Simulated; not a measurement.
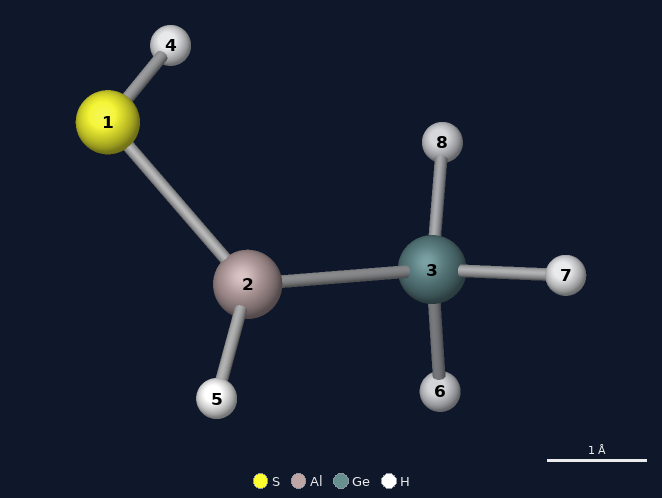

(Drawn from a calculation with the program.)

Orthographic view with a scale bar. Geometry: atoms displaced at random (about 0.04 Å) from a stationary point of PBE0-D4.

Write Cartesian coordinates in Å in the frame of the picture: x to the right, y up, z towards the viewer, origin at the mean of the atomic positions.

```xyz
8
AlGeH5S
S   -2.24   1.21   0.99
Al  -0.82  -0.44   0.86
Ge   1.06  -0.29  -0.69
H   -1.60   2.00   0.00
H   -1.13  -1.61   1.87
H    1.14  -1.53  -1.65
H    2.43  -0.35   0.13
H    1.17   1.01  -1.51
```

Timing: the PBE-D4/def2-TZVPP run behind this (8 atoms in its input) took 2.6 s on 2 threads (processor not recorded). The program was a development build.
